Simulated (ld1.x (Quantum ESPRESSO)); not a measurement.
# A PAW potential for barium, from input to tests

Do these settings give a usable potential? It is generated, then checked for transferability, scattering, ghosts and hardness.

Method: ld1.x (Quantum ESPRESSO) 7.5, LDA (PW92), scalar-relativistic.

**1. Settings**

The settings as typed:

* element: barium (Ba, Z = 56)
* type: PAW
* frozen core: [Kr] 4d10
* valence charge: 10
* reference configuration: 5s2 5p6 5d1 6s1 6p0
* partial waves: 5s (bound): rcut 2.70, rcutus 2.90 bohr; 6s (bound): rcut 2.70, rcutus 2.90 bohr; 5p (bound): rcut 2.55, rcutus 3.35 bohr; 6p (bound, empty): rcut 2.55, rcutus 3.35 bohr; 5d (bound): rcut 3.40, rcutus 4.70 bohr; 5d channel at 0.5 Ry: rcut 3.40, rcutus 4.70 bohr
* local potential: all-electron potential smoothed inside 3.05 bohr (lloc = -1)
* core correction: Bessel-smoothed model core inside 2.40 bohr
* augmentation charge: BESSEL, radius 2.15 bohr

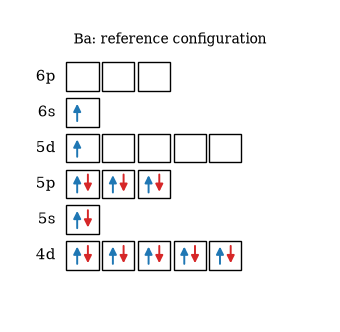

The outer shells as boxes. The arrows follow Hund's rule for the drawing; the calculation itself is spin-unpolarised.

The nodes and maxima of the atom's own shells, from an earlier all-electron run, set the scale for the radii.

All-electron outer shells of the reference configuration (LDA (PW92), scalar-relativistic, ld1.x):

| shell | level (eV) | outermost node (bohr) | outermost maximum (bohr) |
| --- | --- | --- | --- |
| 4p | -179.34 | 0.35 | 0.65 |
| 4d | -88.37 | 0.32 | 0.70 |
| 5s | -32.57 | 0.80 | 1.47 |
| 5p | -17.66 | 0.86 | 1.67 |
| 6s | -2.94 | 1.97 | 4.16 |
| 5d | -1.47 | 1.00 | 2.62 |
| 6p | -1.07 | 2.39 | 5.68 |

**2. The generation run**

Contents of Ba.in:

```
 &input
   title='Ba', zed=56., rel=1, dft='PW', iswitch=3,
   config='[Xe] 5d1 6s1 6p0',
   nld=3, rlderiv=5.10, eminld=-4.0, emaxld=5.0, deld=0.02
 /
 &inputp
   pseudotype=3, lpaw=.true., tm=.true., lloc=-1, rcloc=3.05,
   nlcc=.true., new_core_ps=.true., rcore=2.40,
   which_augfun='BESSEL', rmatch_augfun=2.15,
   file_pseudopw='Ba.UPF', file_wfcaegen='ae.wfc', file_wfcncgen='nc.wfc', file_beta='beta', file_chi='chi', file_wfcusgen='us.wfc'
 /
6
5S  1  0   2.00   0.00  2.70  2.90  0.0
6S  2  0   1.00   0.00  2.70  2.90  0.0
5P  2  1   6.00   0.00  2.55  3.35  0.0
6P  3  1   0.00   0.00  2.55  3.35  0.0
5D  3  2   1.00   0.00  3.40  4.70  0.0
5D  3  2   0.00   0.50  3.40  4.70  0.0
 &test
   configts(1)='5s2 5p6 5d1 6s1 6p0'
 /
```

Started as:

```console
ld1.x < Ba.in > Ba.out
```

The output, Ba.out (without the banner and most projector matrices):

```text
     Program LD1 v.7.5
     --------------------------- All-electron run ----------------------------

     Ba
     scalar relativistic calculation

     atomic number is 56.00
     dft =PW   lsd =0 sic =0 latt =0  beta=0.20 tr2=1.0E-14
     Exchange-correlation= PW
                           (   1   4   0   0   0   0   0)
     mesh =1251 r(mesh) =  99.44933 a.u. xmin = -7.00 dx = 0.01250
     1 Ry =  13.60569312 eV, c = 137.03599908

     n l     nl                  e(Ry)          e(Ha)          e(eV)
     1 0     1S 1( 2.00)     -2735.5923     -1367.7962    -37219.6296
     2 0     2S 1( 2.00)      -432.3840      -216.1920     -5882.8844
     2 1     2P 1( 6.00)      -387.9161      -193.9580     -5277.8670
     3 0     3S 1( 2.00)       -91.1601       -45.5800     -1240.2963
     3 1     3P 1( 6.00)       -76.9027       -38.4514     -1046.3149
     4 0     4S 1( 2.00)       -17.7853        -8.8926      -241.9809
     4 1     4P 1( 6.00)       -13.1814        -6.5907      -179.3418
     3 2     3D 1(10.00)       -56.1385       -28.0692      -763.8031
     5 0     5S 1( 2.00)        -2.3935        -1.1967       -32.5651
     5 1     5P 1( 6.00)        -1.2977        -0.6488       -17.6557
     4 2     4D 1(10.00)        -6.4953        -3.2477       -88.3732
     5 2     5D 1( 1.00)        -0.1080        -0.0540        -1.4695
     6 0     6S 1( 1.00)        -0.2159        -0.1079        -2.9374
     6 1     6P 1( 0.00)        -0.0785        -0.0392        -1.0675

     final scf error:  7.6E-15 reached in  30 iterations

     Etot =  -16258.522161 Ry,   -8129.261080 Ha, -221208.463153 eV

     Ekin =   17159.853947 Ry,    8579.926973 Ha,  233471.706836 eV
     Encl =  -39358.247041 Ry,  -19679.123520 Ha, -535496.231094 eV
     Eh   =    6322.329840 Ry,    3161.164920 Ha,   86019.679622 eV
     Exc  =    -382.458907 Ry,    -191.229453 Ha,   -5203.618518 eV

     normalization and overlap integrals

     s(1S/1S) =  1.000000  <r> =   0.0256  <r2> =    0.0009  r(max) =   0.0164
     s(2S/2S) =  1.000000  <r> =   0.1098  <r2> =    0.0142  r(max) =   0.0930
     s(2P/2P) =  1.000000  <r> =   0.0962  <r2> =    0.0113  r(max) =   0.0742
     s(3S/3S) =  1.000000  <r> =   0.2924  <r2> =    0.0977  r(max) =   0.2657
     s(3P/3P) =  1.000000  <r> =   0.2903  <r2> =    0.0977  r(max) =   0.2624
     s(4S/4S) =  1.000000  <r> =   0.6742  <r2> =    0.5132  r(max) =   0.6217
     s(4P/4P) =  1.000000  <r> =   0.7160  <r2> =    0.5833  r(max) =   0.6535
     s(3D/3D) =  1.000000  <r> =   0.2667  <r2> =    0.0840  r(max) =   0.2148
     s(5S/5S) =  1.000000  <r> =   1.6396  <r2> =    3.0277  r(max) =   1.4728
     s(5P/5P) =  1.000000  <r> =   1.9347  <r2> =    4.2626  r(max) =   1.6689
     s(4D/4D) =  1.000000  <r> =   0.8010  <r2> =    0.7457  r(max) =   0.6957
     s(5D/5D) =  1.000000  <r> =   3.8722  <r2> =   18.7083  r(max) =   2.6173
     s(6S/6S) =  1.000000  <r> =   4.9112  <r2> =   27.4039  r(max) =   4.1564
     s(6P/6P) =  1.000000  <r> =   6.8119  <r2> =   53.1139  r(max) =   5.6811

     ------------------------ End of All-electron run ------------------------

     --------------------- Generating PAW atomic setup --------------------

      Generating local potential from pseudized AE potential:
      Matching radius rcloc =   3.0500

      Local pseudo, rcloc= 3.079 Estimated cut-off energy=     2.62 Ry

      Computing core charge for nlcc:

       r > 2.43 : true rho core
      Core charge pseudized with two Bessel functions
      Integrated core pseudo-charge :   0.47
      Wfc-us  5S rcutus= 2.929  Estimated cut-off energy=     6.60 Ry
      Wfc-us  6S rcutus= 2.929  Estimated cut-off energy=    13.45 Ry
      Wfc-us  5P rcutus= 3.319  Estimated cut-off energy=     7.86 Ry
      Wfc-us  6P rcutus= 3.319  Estimated cut-off energy=    14.69 Ry
      Wfc-us  5D rcutus= 4.710  Estimated cut-off energy=     5.20 Ry
      Wfc-us  5D rcutus= 4.710  Estimated cut-off energy=     9.84 Ry

     Required augmentation: BESSEL   radius:    2.150000
     Suggested rho cutoff for augmentation:  21.09 Ry

     Estimated PAW energy = -423.320754 Ryd

     The PAW screened D coefficients
     0.71088     1.09829     0.00000     0.00000     0.00000     0.00000
     1.09829     0.57123     0.00000     0.00000     0.00000     0.00000
     0.00000     0.00000    -0.57672     0.17780     0.00000     0.00000
     0.00000     0.00000     0.17780     0.00029     0.00000     0.00000
     0.00000     0.00000     0.00000     0.00000    -0.08006     0.06722
     0.00000     0.00000     0.00000     0.00000     0.06722    -0.34531

     The PAW descreened D coefficients (US)
     0.64535    -0.10457     0.00000     0.00000     0.00000     0.00000
    -0.10457    -0.40538     0.00000     0.00000     0.00000     0.00000
     0.00000     0.00000     1.28087    -0.50171     0.00000     0.00000
     0.00000     0.00000    -0.50171    -0.76336     0.00000     0.00000
     0.00000     0.00000     0.00000     0.00000     1.58380    -0.69692
     0.00000     0.00000     0.00000     0.00000    -0.69692    -3.66180

     ------------------- End of pseudopotential generation -------------------

     [... the all-electron block is printed once more ...]


     Computing logarithmic derivative in   5.10856
     Computing logarithmic derivative in   5.10856
     Computing the partial wave expansion
     R is outside the sphere for l=    0 j= 0.00
     R is outside the sphere for l=    0 j= 0.00
     R is outside the sphere for l=    1 j= 0.00
     R is outside the sphere for l=    1 j= 0.00
     R is outside the sphere for l=    2 j= 0.00
     R is outside the sphere for l=    2 j= 0.00

     ---------------------- Testing the pseudopotential ----------------------

     Ba
     scalar relativistic calculation

     atomic number is 56.00   valence charge is 10.00
     dft = SLA  PW   NOGX NOGC   lsd =0 sic =0 latt =0  beta=0.20 tr2=1.0E-14
     mesh =1251 r(mesh) =  99.44933 xmin = -7.00 dx = 0.01250

     n l     nl             e AE (Ry)        e PS (Ry)    De AE-PS (Ry)
     1 0     5S   1( 2.00)       -2.39349       -2.39348       -0.00002
     2 1     5P   1( 6.00)       -1.29767       -1.29765       -0.00002
     3 2     5D   1( 1.00)       -0.10801       -0.10801        0.00000
     2 0     6S   1( 1.00)       -0.21590       -0.21589       -0.00000
     3 1     6P   1( 0.00)       -0.07846       -0.07846       -0.00000

     eps = 1.4E-16  iter = 11

     Etot =  -16258.522161 Ry,   -8129.261080 Ha, -221208.463153 eV
     Etotps =  -423.320750 Ry,    -211.660375 Ha,   -5759.572223 eV

     Ekin =      90.867442 Ry,      45.433721 Ha,    1236.314526 eV
     Encl =    -172.138488 Ry,     -86.069244 Ha,   -2342.063442 eV
     Ehrt =      40.409311 Ry,      20.204656 Ha,     549.796690 eV
     Ecxc =    -382.459015 Ry,    -191.229508 Ha,   -5203.619996 eV
     (Ecc =      -0.224682 Ry,      -0.112341 Ha,      -3.056957 eV)

     ---------------------- End of pseudopotential test ----------------------
```

Run time: 1.2 s. Hardware: 1 thread of Neoverse-V1, shared host. This counts the later configuration tests of the new file too.

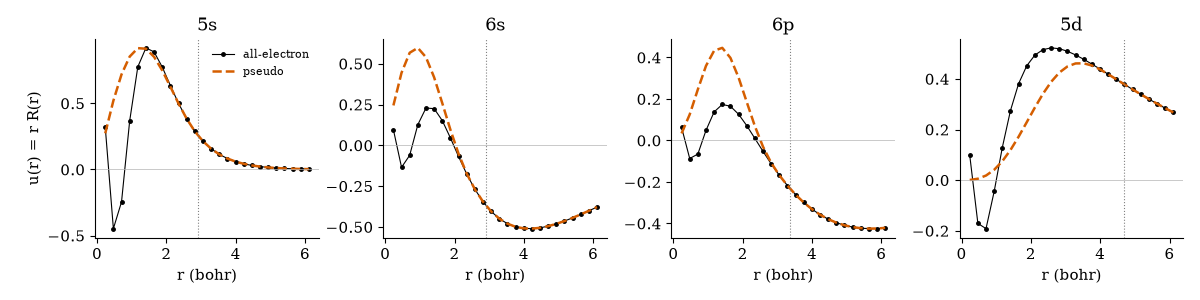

Bound waves of the atom and their pseudo partners (5s, 6s, 6p, 5d), with the matching radii dotted. The curves join 26 sampled radii, too few to resolve the innermost nodes.

**3. Testing the new file in other configurations**

Contents of Ba.test.in:

```
 &input
   title='Ba', zed=56., rel=1, dft='PW', iswitch=2,
   config='[Xe] 5d1 6s1 6p0'
 /
 &test
   file_pseudo='Ba.UPF', nconf=10,
   configts(1)='5s2 5p6 5d1 6s1 6p0',
   configts(2)='5s2 5p6 5d0 6s2 6p0',
   configts(3)='5s2 5p6 5d0 6s1 6p0',
   configts(4)='5s2 5p6 5d0 6s0 6p0',
   configts(5)='5s2 5p6 5d0.5 6s1.5 6p0',
   configts(6)='5s2 5p6 5d0 6s1 6p1',
   configts(7)='5s2 5p5 5d0 6s2 6p0',
   configts(8)='5s2 5p6 5d0 6s1.5 6p0',
   configts(9)='5s2 5p6 5d1 6s1 6p0', lsdts(9)=1,
   configts(10)='5s2 5p6 5d0 6s1 6p0', lsdts(10)=1
 /
```

Started as:

```console
ld1.x < Ba.test.in > Ba.test.out
```

Ba.test.out, the pseudopotential blocks:

```text
     ---------------------- Testing the pseudopotential ----------------------

     Ba
     scalar relativistic calculation

     atomic number is 56.00   valence charge is 10.00
     dft =SLA  PW   NOGX NOGC   lsd =0 sic =0 latt =0  beta=0.20 tr2=1.0E-14
     mesh =1251 r(mesh) =  99.44933 xmin = -7.00 dx = 0.01250

     n l     nl             e AE (Ry)        e PS (Ry)    De AE-PS (Ry)
     1 0     5S   1( 2.00)       -2.39349       -2.39348       -0.00002
     2 1     5P   1( 6.00)       -1.29767       -1.29765       -0.00002
     3 2     5D   1( 1.00)       -0.10801       -0.10801        0.00000
     2 0     6S   1( 1.00)       -0.21590       -0.21589       -0.00000
     3 1     6P   1( 0.00)       -0.07846       -0.07846       -0.00000

     eps = 1.5E-16  iter = 11

     Etot =  -16258.522161 Ry,   -8129.261080 Ha, -221208.463154 eV
     Etotps =  -423.320750 Ry,    -211.660375 Ha,   -5759.572223 eV

     Ekin =      90.867442 Ry,      45.433721 Ha,    1236.314525 eV
     Encl =    -172.138488 Ry,     -86.069244 Ha,   -2342.063441 eV
     Ehrt =      40.409311 Ry,      20.204656 Ha,     549.796690 eV
     Ecxc =    -382.459015 Ry,    -191.229508 Ha,   -5203.619996 eV
     (Ecc =      -0.224682 Ry,      -0.112341 Ha,      -3.056957 eV)

     ---------------------- End of pseudopotential test ----------------------
```

9 tests gave no usable energy difference (5s2 5p6 5d0 6s2 6p0; 5s2 5p6 5d0 6s1 6p0; 5s2 5p6 5d0 6s0 6p0; 5s2 5p6 5d0.5 6s1.5 6p0; others); the test run stopped with "negative rho".

**4. Scattering by logarithmic derivatives**

Taken from the files of the generation run. The phase is arctan(r·u′/u) with u = r·R, unwrapped, with energies in Ry. A pole is an energy at which the radial function vanishes at the test radius. The pseudo phase is shifted by a multiple of π to meet the all-electron one at the reference energy. Levels narrower than the energy grid can be missing from the poles. Left out: p, d, where the overlap operator is not positive , so their phases aren't trusted. The last column is the largest difference on the grid between −1 and +1 Ry.

```tsv
channel	radius (bohr)	reference (Ry)	poles AE	poles PS	window around the reference with phases within 0.05 rad (Ry)	largest difference near zero (rad)
s	5.11	-0.22	-2.39, 0.20, 2.46	-2.39, 0.20, 2.50	below 1.1	0.003
```

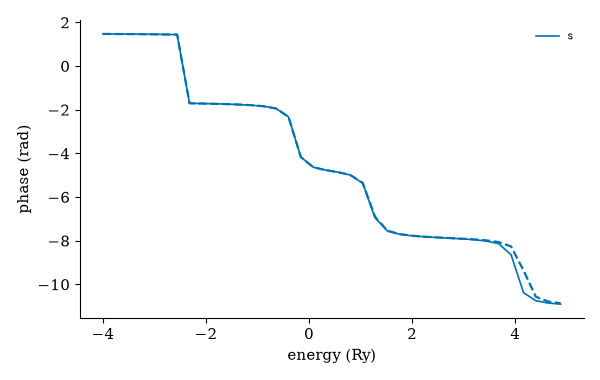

All-electron (solid) and pseudo (dashed) phases against energy.

**5. Cutoff and ghost test in a Bessel basis**

A separate test, outside the generator: the pseudo-atom's Hamiltonian at the reference potential is diagonalised in spherical Bessel functions j_l(qr) that vanish at 20 bohr, with q² up to the cutoff.

No cutoffs are read. The overlap operator is not positive in p, d (lowest eigenvalue -130.129), so the test is not defined there. The ghost test is not conclusive.

**6. Summary of results**

| quantity | value |
| --- | --- |
| cutoffs | not determined |
| bound ghosts | not determined |
| configuration tests | no usable energy difference |
| largest phase difference near zero energy, channels read | 0.003 rad |
| lowest eigenvalue of the overlap (Bessel basis) | -130.129 (d) |

In words: The overlap operator is not positive definite in p, d, so a plane-wave run would break down once the basis is large enough. The test run broke off, so later configurations gave nothing; no test gave an energy difference. No cutoffs are read. Ghosts could not be judged. Near zero energy the phases of the channels with partial waves that could be evaluated agree within 0.003 rad. These are tests on the free atom; a crystal test is still owed.
